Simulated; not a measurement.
# Geometry relaxation of Ga5P (part 1 of 2)

The run: geometry relaxation of Ga5P (P6/mmm, 6 atoms in the cell). Method and program: DFT, r2SCAN, plane waves, PAW, no spin polarisation.

The structure is a generated one, with these elements put on the sites of a known structure type; it need not be a known phase.

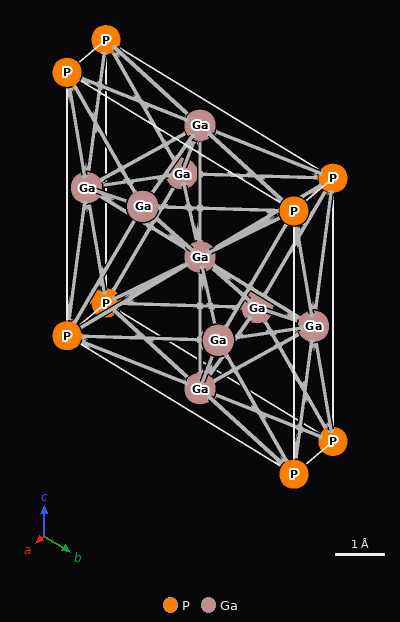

**Figure 1.** The structure as given in the input (ball-and-stick view of the reduced cell, seen slightly off an axis).

Results in brief:

- outcome: converged
- space group (tolerance 0.01 Å): P6/mmm (191)
- electrons treated: 70
- free energy: −19707.6914 eV
- Fermi energy: 9.047 eV
- pressure: −0.01 GPa
- final volume: 113.66 Å³
- largest force (length of the vector) at the end: under 0.001 eV/Å
- final cell: a = 5.348 Å, b = 5.348 Å, c = 4.590 Å, α = 90.00°, β = 90.00°, γ = 60.00°
- hardware: 1 thread of Intel Xeon (Sapphire Rapids), 64 GiB of memory available, shared host
- wall time: 43 s
- peak memory: 0.75 GiB

Settings chosen away from the usual ones: relax.f_tol set to 0.02; relax.max_displacement set to 0.3. Warnings of the run: the structure was made exactly symmetric.

Input:
```yaml
crystal:
  lattice:
    - [2.76461, 4.78844, 0.0]
    - [-2.76461, 4.78844, 0.0]
    - [0.0, 0.0, 4.329493]
  atoms:
    - { symbol: P, position: [0.0, 0.0, 0.0] }
    - { symbol: Ga, position: [0.5, 0.5, 0.5] }
    - { symbol: Ga, position: [0.5, 0.0, 0.5] }
    - { symbol: Ga, position: [0.0, 0.5, 0.5] }
    - { symbol: Ga, position: [0.3333, 0.3334, 0.0] }
    - { symbol: Ga, position: [0.6666, 0.6667, 0.0] }
  symmetry: { tolerance: 0.0003 }
kpoints:
  mp_grid: { grid: [4, 4, 4], shift: [0, 0, 0] }
magnetization:
  spin_polarized: false
scf:
  occupations: { method: cold, width: 0.0349 }
hamiltonian:
  pseudopotentials: { kind: paw }
  xc: r2scan
basis:
  ecutwfc: 500
output:
  forces: true
  stress: true
  eigenvalues: true
  write_density: true
  write_potential: true
  elf: true
  volumetric_format: npy
relax:
  max_steps: 40
  cell: {}
  f_tol: 0.02
  max_displacement: 0.3
```

Command:
```bash
dft run input.yaml --threads 1 --pin off --max-ram 2560MiB --backend cpu --events-out ev --progress --plain --runs-dir out
```

The program's output:
```
Warning: the atoms were moved onto the symmetric positions of the space group found under crystal.symmetry.tolerance 3.0e-4 (fractional; no operation is sought that the atoms, as they stand in a round, miss by more than twice it, and no atom is moved by as much as it), and the run uses the moved positions. Before a round's move an operation carried an atom to 4.61e-4 Å from where it should land, the largest such distance. Atom 4 (counting from 0) moved farthest, by 3.19e-4 Å; the longest move in fractions of the cell, of whichever atom, is 0.24 of the tolerance, in 1 round. To run the atoms as typed, lower crystal.symmetry.tolerance until the operations that they miss are no longer found, or set crystal.symmetry.detect: false (a key that needs symmetry detection or time reversal refuses this as the deck is read). The positions used, in the order of the run's atom list: position: [2.3130775723620434e-17, 6.511989298491061e-18, 0.0]; position: [0.5, 0.5, 0.5]; position: [0.5, 2.810116505810867e-17, 0.5]; position: [4.62479989200848e-18, 0.5, 0.5]; position: [0.3333333333333333, 0.3333333333333333, 0.0]; position: [0.6666666666666666, 0.6666666666666666, 0.0]; The lattice was moved too: crystal.lattice keeps the space group found at crystal.symmetry.tolerance 3.0e-4 only nearly: the operation that it misses by the most changes a squared length by the fraction 1.80e-6. The run uses the lattice that is a stretch of the typed one, with no rotation, onto the one that keeps every operation to a double's rounding (on a very oblique basis the stretch itself rounds by more); the deck's lattice vector that moved farthest moved by 2.88e-6 Å. To run the lattice as typed, set crystal.symmetry.tolerance under 1.80e-6, the least fraction by which an operation that the lattice misses changes a squared length (the same key also sets how far an atom may lie from its image, so lowering it can lose operations that the atoms keep only within it), or set crystal.symmetry.detect: false, as for the atoms. crystal.lattice made exact, in Å and degrees: [[2.7646085614995597, 4.788442491557145, 0.0], [-2.7646085614995597, 4.788442491557145, 0.0], [0.0, 0.0, 4.329493]]. Pasted over the deck's crystal.lattice, beside positions in fractional coordinates, it runs the same cell (given as lengths and angles, that cell in the form's own orientation, a rigid turn of the misfit's size from the one run here, for which a checkpoint.post_process_only pass over this run's state can be refused: where this run relaxes nothing, give such a pass this deck's own crystal.lattice, as typed; behind a relaxation, as crystal.lattice, the state's own cell, identity.cell in its checkpoint.json), and a matrix so pasted ends this notice, except on a very skew basis of the lattice, where the rounding of the pasted numbers themselves can read as a misfit: the cell is then moved again, and that move is told again. The lattice as run is in this notice's lattice.as_run_ang field (Run.prep()["deck_notices"] in Python, the deck_notice line of an events file, deck_notices of dft run --dry-run=json, or deck_notices in record.json in the deck's checkpoint.write directory).
Engine: dft, x86_64-unknown-linux-gnu
Pseudopotentials: kind: paw
Pseudopotential: P, paw, valence charge 5, recommended cutoff 500 eV (meta_gga), P.paw
Pseudopotential: Ga, paw, valence charge 13, recommended cutoff 500 eV (meta_gga), Ga.paw
Functional definition: r2SCAN
  parameter k0 = 0.174
  parameter k1 = 0.065
  parameter a1 = 4.9479
  exchange = r2scan_x(k0 = k0, k1 = k1, a1 = a1)
  correlation = r2scan_c
Crystal: 6 atoms, lattice volume = 114.629 Å³
Basis set: ecut = 500 eV, 2889 PW (Γ), exchange–correlation on 180×180×128 points (64 copies of the dense FFT grid, shifted against one another)
Bands: 42, of which v1, the nominal top of the filled ones, is band 35 counted from 1 (34 counted from 0)
Symmetry: 24 space group operations
Space group: P6/mmm (ITA 191), of the structure as read, at distance tolerance 1.5e-3 Å
k-points: 12 of 64
Non-local potential: P, projectors of the file, l = 0: 2, l = 1: 2, l = 2: 2
Non-local potential: Ga, projectors of the file, l = 0: 2, l = 1: 2, l = 2: 3, l = 3: 1
PAW form: soft (Blöchl's): semilocal exchange-correlation on the pseudo side does not see the compensation charge
PAW frozen core: P, regenerated for the run's functional (the file was generated under x = pbe(κ = 0.804, μ = 0.2195149727645171), c = pbe(β = 0.06672455060314922))
PAW frozen core: Ga, regenerated for the run's functional (the file was generated under x = pbe(κ = 0.804, μ = 0.2195149727645171), c = pbe(β = 0.06672455060314922))
PAW one-centre angular grid: P, 302 points (default); XC on 160 Gauss nodes
PAW one-centre angular grid: Ga, 590 points (default); XC on 160 Gauss nodes
Initial density: superposition of atomic densities (neutral atoms: chi_scale 0, normalization atom), corrected by the library's trained network
Initial wavefunctions: pseudopotential atomic-orbital guess
Functional: x = r2scan, c = r2scan; τ floored in thin density (d = 2e-4 eV/Å³)
SCF iter   1: F=—  HF=-19707.550877 eV  |F-HF|=—  |Δ(HF+E_count)|=         —  Δρ=9.91e-3  dr2=4.88e-2  dr2_τ=3.87e-3  ethr=1.77e-3  ⟨swp⟩=7.5  Hψ=2018  notcnv=0  defer=1
preconditioner: auto → Resta (q_TF=auto, 2.513 Å⁻¹)  ε∞=4.6  [insulator: Δε(μ)=0.037 eV  Ē_g=15.367 eV  σ=0.035 eV  W_gap=0.68  n_scr=26 (ndim 8)  ℏωp=29.0 eV  f_vac=0.000  D(μ)=8.97/eV (n_scr^D=118)  ε∞_Penn≈4.6]
SCF iter   2: F=—  HF=-19707.561789 eV  |F-HF|=—  |Δ(HF+E_count)|=   1.09e-2  S|Δr|=    0.00e0  Δρ=2.53e-3  dr2=1.43e-2  dr2_τ=2.46e-4  ethr=6.97e-5  ⟨swp⟩=2.1  Hψ=1082  notcnv=0  defer=23
SCF iter   3: F=—  HF=-19707.559841 eV  |F-HF|=—  |Δ(HF+E_count)|=   1.95e-3  S|Δr|=    0.00e0  Δρ=1.94e-3  dr2=2.40e-3  dr2_τ=4.51e-5  ethr=2.04e-5  ⟨swp⟩=2.0  Hψ=946  notcnv=0  defer=23
SCF iter   4: F=—  HF=-19707.560227 eV  |F-HF|=—  |Δ(HF+E_count)|=   3.86e-4  S|Δr|=    0.00e0  Δρ=6.47e-4  dr2=4.72e-4  dr2_τ=1.34e-5  ethr=3.42e-6  ⟨swp⟩=2.0  Hψ=600  notcnv=0  defer=23
SCF iter   5: F=—  HF=-19707.560264 eV  |F-HF|=—  |Δ(HF+E_count)|=   3.67e-5  S|Δr|=    0.00e0  Δρ=1.79e-4  dr2=4.52e-5  dr2_τ=8.27e-7  ethr=6.74e-7  ⟨swp⟩=2.8  Hψ=822  notcnv=0  defer=23
SCF iter   6: F=—  HF=-19707.560305 eV  |F-HF|=—  |Δ(HF+E_count)|=   4.10e-5  S|Δr|=    0.00e0  Δρ=9.61e-5  dr2=3.21e-5  dr2_τ=4.25e-7  ethr=6.46e-8  ⟨swp⟩=2.2  Hψ=826  notcnv=0  defer=23
SCF iter   7: F=—  HF=-19707.560303 eV  |F-HF|=—  |Δ(HF+E_count)|=   1.54e-6  S|Δr|=    0.00e0  Δρ=4.92e-5  dr2=9.08e-6  dr2_τ=3.47e-8  ethr=4.59e-8  ⟨swp⟩=1.8  Hψ=490  notcnv=0  defer=23
SCF iter   8: F=—  HF=-19707.560303 eV  |F-HF|=—  |Δ(HF+E_count)|=   8.02e-7  S|Δr|=    0.00e0  Δρ=1.51e-5  dr2=6.72e-7  dr2_τ=1.39e-9  ethr=1.30e-8  ⟨swp⟩=1.9  Hψ=504  notcnv=0  defer=23
SCF iter   9: F=-19707.560303 eV  HF=-19707.560303 eV  |F-HF|=6.69e-10  |Δ(HF+E_count)|=   1.13e-8  S|Δr|=    0.00e0  Δρ=2.14e-6  dr2=8.84e-9  dr2_τ=5.38e-11  ethr=1.43e-10  ⟨swp⟩=11.7  Hψ=3908  notcnv=0
SCF 1 converged in 9 iterations: F = -19707.560303 eV  dr2 = 8.84e-9
  greatest PAW one-centre occupation: 0.994 electrons in one spin orbital (limit 2), on the Ga atom at site 5 (counted from 0), in its partial waves of l = 2
relax step   1: F+E_penalty+E_count = -19707.56030250 eV  Δ(F+E_penalty+E_count) = +0.000e0 eV  max|allowed force component| = 1.619e-17 eV/Å  Δτ_max = 0.0000 Å  P = +1.001 GPa  Ω = 114.629 Å³  (9 SCF iters, dr2 threshold 1.00e-7 eV, accepted)
Crystal: 6 atoms, lattice volume = 115.924 Å³
Basis set: ecut = 500 eV, 2879 PW (Γ), exchange–correlation on 180×180×128 points (64 copies of the dense FFT grid, shifted against one another)
Initial density: handed on by an earlier stage of this run
Initial wavefunctions: those handed on with the density
iter 1 solved again at ethr=9.03e-6 eV; its pass at ethr=3.10e-3 eV (dr2=6.32e-3 eV) is discarded
SCF iter   1: F=—  HF=-19707.583669 eV  |F-HF|=—  |Δ(HF+E_count)|=         —  Δρ=2.35e-3  dr2=6.20e-3  dr2_τ=1.84e-3  ethr=9.03e-6  ⟨swp⟩=1.9  Hψ=2510  notcnv=0
preconditioner: auto → Kerker (q_TF=auto, 2.508 Å⁻¹)  [metal: Δε(μ)=0.023 eV  Ē_g=15.175 eV  σ=0.035 eV  W_gap=0.40  n_scr=26 (ndim 8)  ℏωp=28.9 eV  f_vac=0.000  D(μ)=12.92/eV (n_scr^D=162)]
SCF iter   2: F=—  HF=-19707.590830 eV  |F-HF|=—  |Δ(HF+E_count)|=   7.16e-3  S|Δr|=    0.00e0  Δρ=1.58e-3  dr2=3.44e-3  dr2_τ=7.90e-6  ethr=8.86e-6  ⟨swp⟩=2.0  Hψ=707  notcnv=0
SCF iter   3: F=—  HF=-19707.591041 eV  |F-HF|=—  |Δ(HF+E_count)|=   2.11e-4  S|Δr|=    0.00e0  Δρ=9.10e-4  dr2=2.81e-3  dr2_τ=9.58e-5  ethr=4.92e-6  ⟨swp⟩=2.0  Hψ=627  notcnv=0
SCF iter   4: F=—  HF=-19707.590718 eV  |F-HF|=—  |Δ(HF+E_count)|=   3.23e-4  S|Δr|=    0.00e0  Δρ=4.23e-4  dr2=5.38e-4  dr2_τ=7.15e-6  ethr=4.01e-6  ⟨swp⟩=1.1  Hψ=505  notcnv=0
SCF iter   5: F=—  HF=-19707.590673 eV  |F-HF|=—  |Δ(HF+E_count)|=   4.46e-5  S|Δr|=    0.00e0  Δρ=1.51e-4  dr2=2.28e-5  dr2_τ=2.11e-7  ethr=7.68e-7  ⟨swp⟩=1.6  Hψ=511  notcnv=0
SCF iter   6: F=—  HF=-19707.590668 eV  |F-HF|=—  |Δ(HF+E_count)|=   4.97e-6  S|Δr|=    0.00e0  Δρ=9.05e-5  dr2=1.98e-5  dr2_τ=2.08e-7  ethr=3.26e-8  ⟨swp⟩=2.0  Hψ=926  notcnv=0
SCF iter   7: F=—  HF=-19707.590669 eV  |F-HF|=—  |Δ(HF+E_count)|=   5.03e-7  S|Δr|=    0.00e0  Δρ=2.90e-5  dr2=2.19e-6  dr2_τ=1.48e-8  ethr=2.83e-8  ⟨swp⟩=2.0  Hψ=543  notcnv=0
SCF iter   8: F=-19707.590669 eV  HF=-19707.590669 eV  |F-HF|=1.61e-7  |Δ(HF+E_count)|=   3.13e-8  S|Δr|=    0.00e0  Δρ=9.46e-6  dr2=1.52e-7  dr2_τ=1.49e-9  ethr=8.57e-10  ⟨swp⟩=10.2  Hψ=4356  notcnv=0
SCF 2 converged in 8 iterations: F = -19707.590669 eV  dr2 = 1.52e-7
relax step   2: F+E_penalty+E_count = -19707.59066867 eV  Δ(F+E_penalty+E_count) = -3.037e-2 eV  max|allowed force component| = 2.043e-17 eV/Å  Δτ_max = 0.0000 Å  P = -0.068 GPa  Ω = 115.924 Å³  energy of the carried Pulay correction = -4.663e-4 eV  (8 SCF iters, dr2 threshold 6.00e-7 eV, accepted)
Crystal: 6 atoms, lattice volume = 114.992 Å³
Basis set: ecut = 500 eV, 2885 PW (Γ), exchange–correlation on 180×180×128 points (64 copies of the dense FFT grid, shifted against one another)
iter 1 solved again at ethr=8.97e-5 eV; its pass at ethr=3.10e-3 eV (dr2=6.28e-2 eV) is discarded
SCF iter   1: F=—  HF=-19707.646098 eV  |F-HF|=—  |Δ(HF+E_count)|=         —  Δρ=4.42e-3  dr2=6.28e-2  dr2_τ=5.33e-3  ethr=8.97e-5  ⟨swp⟩=2.1  Hψ=2639  notcnv=0
preconditioner: auto → Resta (q_TF=auto, 2.512 Å⁻¹)  ε∞=4.6  [insulator: Δε(μ)=0.058 eV  Ē_g=15.184 eV  σ=0.035 eV  W_gap=0.67  n_scr=26 (ndim 8)  ℏωp=29.0 eV  f_vac=0.000  D(μ)=2.68/eV (n_scr^D=20)  ε∞_Penn≈4.6]
SCF iter   2: F=—  HF=-19707.654865 eV  |F-HF|=—  |Δ(HF+E_count)|=   8.77e-3  S|Δr|=    0.00e0  Δρ=2.90e-3  dr2=3.00e-2  dr2_τ=1.19e-3  ethr=8.97e-5  ⟨swp⟩=2.3  Hψ=706  notcnv=0
preconditioner: auto → Kerker (q_TF=auto, 2.512 Å⁻¹)  [metal: Δε(μ)=0.040 eV  Ē_g=15.155 eV  σ=0.035 eV  W_gap=0.44  n_scr=26 (ndim 8)  ℏωp=29.0 eV  f_vac=0.000  D(μ)=12.11/eV (n_scr^D=150)]
SCF iter   3: F=—  HF=-19707.652041 eV  |F-HF|=—  |Δ(HF+E_count)|=   2.82e-3  S|Δr|=    0.00e0  Δρ=1.28e-3  dr2=2.56e-3  dr2_τ=1.17e-5  ethr=4.29e-5  ⟨swp⟩=1.5  Hψ=528  notcnv=0
SCF iter   4: F=—  HF=-19707.652287 eV  |F-HF|=—  |Δ(HF+E_count)|=   2.46e-4  S|Δr|=    0.00e0  Δρ=5.05e-4  dr2=4.65e-4  dr2_τ=5.42e-6  ethr=3.65e-6  ⟨swp⟩=2.0  Hψ=930  notcnv=0
SCF iter   5: F=—  HF=-19707.652173 eV  |F-HF|=—  |Δ(HF+E_count)|=   1.14e-4  S|Δr|=    0.00e0  Δρ=2.30e-4  dr2=1.71e-4  dr2_τ=1.27e-6  ethr=6.64e-7  ⟨swp⟩=2.0  Hψ=910  notcnv=0
SCF iter   6: F=—  HF=-19707.652166 eV  |F-HF|=—  |Δ(HF+E_count)|=   7.04e-6  S|Δr|=    0.00e0  Δρ=8.59e-5  dr2=1.11e-5  dr2_τ=1.65e-7  ethr=2.44e-7  ⟨swp⟩=1.2  Hψ=501  notcnv=0
SCF iter   7: F=—  HF=-19707.652169 eV  |F-HF|=—  |Δ(HF+E_count)|=   2.63e-6  S|Δr|=    0.00e0  Δρ=2.30e-5  dr2=1.83e-6  dr2_τ=1.35e-8  ethr=1.59e-8  ⟨swp⟩=3.0  Hψ=924  notcnv=0
SCF iter   8: F=-19707.652168 eV  HF=-19707.652169 eV  |F-HF|=3.05e-7  |Δ(HF+E_count)|=   1.81e-7  S|Δr|=    0.00e0  Δρ=1.11e-5  dr2=2.13e-7  dr2_τ=4.10e-9  ethr=8.57e-10  ⟨swp⟩=11.0  Hψ=4112  notcnv=0
SCF 3 converged in 8 iterations: F = -19707.652168 eV  dr2 = 2.13e-7
  Residual-converged pass: ⟨swp⟩=1.0  Hψ=552  notcnv=0  max |occ|·‖R‖ = 6.9e-9 eV (tolerance 1.0e-8 eV)  dr2=2.13e-7  dr2_τ=4.10e-9  dr2_onsite=1.93e-7  max |Δocc| = 8.0e-10
  greatest PAW one-centre occupation: 0.994 electrons in one spin orbital (limit 2), on the Ga atom at site 1 (counted from 0), in its partial waves of l = 2
relax step   3: F+E_penalty+E_count = -19707.65216841 eV  Δ(F+E_penalty+E_count) = -6.150e-2 eV  max|allowed force component| = 9.252e-18 eV/Å  Δτ_max = 0.0000 Å  P = -0.358 GPa  Ω = 114.992 Å³  energy of the carried Pulay correction = -2.067e-4 eV  (8 SCF iters, dr2 threshold 6.00e-7 eV, accepted)
Crystal: 6 atoms, lattice volume = 113.831 Å³
iter 1 solved again at ethr=1.16e-5 eV; its pass at ethr=3.10e-3 eV (dr2=8.10e-3 eV) is discarded
SCF iter   1: F=—  HF=-19707.674468 eV  |F-HF|=—  |Δ(HF+E_count)|=         —  Δρ=2.13e-3  dr2=8.34e-3  dr2_τ=5.00e-3  ethr=1.16e-5  ⟨swp⟩=2.2  Hψ=3109  notcnv=0
preconditioner: auto → Resta (q_TF=auto, 2.516 Å⁻¹)  ε∞=4.7  [insulator: Δε(μ)=0.073 eV  Ē_g=15.197 eV  σ=0.035 eV  W_gap=0.74  n_scr=26 (ndim 8)  ℏωp=29.1 eV  f_vac=0.001  D(μ)=2.65/eV (n_scr^D=20)  ε∞_Penn≈4.7]
SCF iter   2: F=—  HF=-19707.690918 eV  |F-HF|=—  |Δ(HF+E_count)|=   1.64e-2  S|Δr|=    0.00e0  Δρ=9.93e-4  dr2=1.76e-3  dr2_τ=6.58e-5  ethr=1.16e-5  ⟨swp⟩=2.0  Hψ=708  notcnv=0
SCF iter   3: F=—  HF=-19707.690864 eV  |F-HF|=—  |Δ(HF+E_count)|=   5.36e-5  S|Δr|=    0.00e0  Δρ=5.89e-4  dr2=5.71e-4  dr2_τ=8.87e-6  ethr=2.52e-6  ⟨swp⟩=2.2  Hψ=604  notcnv=0
SCF iter   4: F=—  HF=-19707.690901 eV  |F-HF|=—  |Δ(HF+E_count)|=   3.68e-5  S|Δr|=    0.00e0  Δρ=1.80e-4  dr2=6.13e-5  dr2_τ=6.00e-7  ethr=8.16e-7  ⟨swp⟩=2.0  Hψ=607  notcnv=0
SCF iter   5: F=—  HF=-19707.690925 eV  |F-HF|=—  |Δ(HF+E_count)|=   2.44e-5  S|Δr|=    0.00e0  Δρ=6.77e-5  dr2=5.83e-6  dr2_τ=4.81e-8  ethr=8.76e-8  ⟨swp⟩=2.2  Hψ=697  notcnv=0
SCF iter   6: F=—  HF=-19707.690930 eV  |F-HF|=—  |Δ(HF+E_count)|=   4.68e-6  S|Δr|=    0.00e0  Δρ=2.75e-5  dr2=5.40e-7  dr2_τ=1.22e-8  ethr=8.57e-10  ⟨swp⟩=9.8  Hψ=4691  notcnv=0
SCF iter   7: F=-19707.690929 eV  HF=-19707.690929 eV  |F-HF|=7.74e-9  |Δ(HF+E_count)|=   4.34e-7  S|Δr|=    0.00e0  Δρ=7.78e-6  dr2=3.27e-8  dr2_τ=4.67e-10  ethr=7.72e-10  ⟨swp⟩=11.0  Hψ=4978  notcnv=0
SCF 4 converged in 7 iterations: F = -19707.690929 eV  dr2 = 3.27e-8
relax step   4: F+E_penalty+E_count = -19707.69092944 eV  Δ(F+E_penalty+E_count) = -3.876e-2 eV  max|allowed force component| = 2.043e-17 eV/Å  Δτ_max = 0.0000 Å  P = -0.093 GPa  Ω = 113.831 Å³  energy of the carried Pulay correction = +1.357e-4 eV  (7 SCF iters, dr2 threshold 6.00e-7 eV, accepted)
Crystal: 6 atoms, lattice volume = 113.664 Å³
iter 1 solved again at ethr=1.12e-7 eV; its pass at ethr=3.10e-3 eV (dr2=7.83e-5 eV) is discarded
SCF iter   1: F=—  HF=-19707.690988 eV  |F-HF|=—  |Δ(HF+E_count)|=         —  Δρ=1.34e-4  dr2=7.06e-5  dr2_τ=1.53e-5  ethr=1.12e-7  ⟨swp⟩=2.0  Hψ=2376  notcnv=0
preconditioner: auto → Resta (q_TF=auto, 2.517 Å⁻¹)  ε∞=4.7  [insulator: Δε(μ)=0.052 eV  Ē_g=15.197 eV  σ=0.035 eV  W_gap=0.67  n_scr=26 (ndim 8)  ℏωp=29.1 eV  f_vac=0.002  D(μ)=3.47/eV (n_scr^D=26)  ε∞_Penn≈4.7]
SCF iter   2: F=—  HF=-19707.691063 eV  |F-HF|=—  |Δ(HF+E_count)|=   7.54e-5  S|Δr|=    0.00e0  Δρ=8.27e-5  dr2=2.06e-5  dr2_τ=1.17e-6  ethr=1.01e-7  ⟨swp⟩=2.0  Hψ=628  notcnv=0
SCF iter   3: F=—  HF=-19707.691061 eV  |F-HF|=—  |Δ(HF+E_count)|=   2.64e-6  S|Δr|=    0.00e0  Δρ=3.20e-5  dr2=1.44e-6  dr2_τ=2.59e-8  ethr=2.94e-8  ⟨swp⟩=1.8  Hψ=530  notcnv=0
SCF iter   4: F=—  HF=-19707.691061 eV  |F-HF|=—  |Δ(HF+E_count)|=   3.35e-7  S|Δr|=    0.00e0  Δρ=2.17e-5  dr2=1.84e-6  dr2_τ=2.56e-8  ethr=2.06e-9  ⟨swp⟩=2.8  Hψ=905  notcnv=0
SCF iter   5: F=—  HF=-19707.691061 eV  |F-HF|=—  |Δ(HF+E_count)|=   2.34e-7  S|Δr|=    0.00e0  Δρ=8.53e-6  dr2=2.70e-7  dr2_τ=3.25e-9  ethr=2.06e-9  ⟨swp⟩=1.4  Hψ=521  notcnv=0
SCF iter   6: F=-19707.691061 eV  HF=-19707.691061 eV  |F-HF|=3.06e-10  |Δ(HF+E_count)|=   3.84e-8  S|Δr|=    0.00e0  Δρ=1.04e-6  dr2=1.22e-9  dr2_τ=2.74e-11  ethr=1.02e-10  ⟨swp⟩=9.0  Hψ=3523  notcnv=0
SCF 5 converged in 6 iterations: F = -19707.691061 eV  dr2 = 1.22e-9
relax step   5: F+E_penalty+E_count = -19707.69106083 eV  Δ(F+E_penalty+E_count) = -1.314e-4 eV  max|allowed force component| = 1.388e-17 eV/Å  Δτ_max = 0.0000 Å  P = -0.002 GPa  Ω = 113.664 Å³  energy of the carried Pulay correction = +1.946e-4 eV  (6 SCF iters, dr2 threshold 7.17e-8 eV, accepted)
Basis set: ecut = 500 eV, 2885 PW (Γ), exchange–correlation on 160×160×144 points (64 copies of the dense FFT grid, shifted against one another)
Initial wavefunctions: pseudopotential atomic-orbital guess (no wavefunctions were taken with the density)
iter 1 solved again at ethr=9.27e-8 eV; its pass at ethr=3.10e-3 eV (dr2=6.49e-5 eV) is discarded
SCF iter   1: F=—  HF=-19707.690910 eV  |F-HF|=—  |Δ(HF+E_count)|=         —  Δρ=2.17e-4  dr2=1.90e-6  dr2_τ=5.49e-6  ethr=9.27e-8  ⟨swp⟩=3.5  Hψ=3331  notcnv=0
preconditioner: auto → Resta (q_TF=auto, 2.517 Å⁻¹)  ε∞=4.7  [insulator: Δε(μ)=0.049 eV  Ē_g=15.197 eV  σ=0.035 eV  W_gap=0.65  n_scr=26 (ndim 8)  ℏωp=29.1 eV  f_vac=0.002  D(μ)=3.67/eV (n_scr^D=26)  ε∞_Penn≈4.7]
SCF iter   2: F=—  HF=-19707.691247 eV  |F-HF|=—  |Δ(HF+E_count)|=   3.37e-4  S|Δr|=    0.00e0  Δρ=1.10e-4  dr2=5.06e-7  dr2_τ=1.94e-6  ethr=2.71e-9  ⟨swp⟩=2.0  Hψ=928  notcnv=0
SCF iter   3: F=—  HF=-19707.691368 eV  |F-HF|=—  |Δ(HF+E_count)|=   1.21e-4  S|Δr|=    0.00e0  Δρ=1.29e-5  dr2=8.92e-8  dr2_τ=2.38e-8  ethr=7.22e-10  ⟨swp⟩=2.0  Hψ=929  notcnv=0
SCF iter   4: F=—  HF=-19707.691369 eV  |F-HF|=—  |Δ(HF+E_count)|=   1.24e-6  S|Δr|=    0.00e0  Δρ=3.03e-6  dr2=6.82e-9  dr2_τ=3.44e-10  ethr=1.27e-10  ⟨swp⟩=2.0  Hψ=628  notcnv=0
SCF iter   5: F=—  HF=-19707.691369 eV  |F-HF|=—  |Δ(HF+E_count)|=   2.22e-8  S|Δr|=    0.00e0  Δρ=9.54e-7  dr2=1.03e-9  dr2_τ=2.74e-11  ethr=9.74e-12  ⟨swp⟩=2.7  Hψ=924  notcnv=0
SCF iter   6: F=—  HF=-19707.691369 eV  |F-HF|=—  |Δ(HF+E_count)|=   1.10e-9  S|Δr|=    0.00e0  Δρ=5.52e-7  dr2=2.11e-10  dr2_τ=7.47e-12  ethr=1.47e-12  ⟨swp⟩=2.0  Hψ=932  notcnv=0
SCF iter   7: F=-19707.691369 eV  HF=-19707.691369 eV  |F-HF|=2.55e-11  |Δ(HF+E_count)|=  1.13e-10  S|Δr|=    0.00e0  Δρ=1.44e-7  dr2=1.10e-11  dr2_τ=9.49e-13  ethr=1.00e-12  ⟨swp⟩=7.6  Hψ=2906  notcnv=0
SCF 6 converged in 7 iterations: F = -19707.691369 eV  dr2 = 1.10e-11
relax step   6: F+E_penalty+E_count = -19707.69136900 eV  Δ(F+E_penalty+E_count) = -3.082e-4 eV  max|allowed force component| = 1.581e-17 eV/Å  Δτ_max = 0.0000 Å  P = -0.005 GPa  Ω = 113.664 Å³  stress off target by 9.44e-3 GPa  SCF on the basis re-selected at this cell (its energy is not comparable with the rows above)  (7 SCF iters)
```
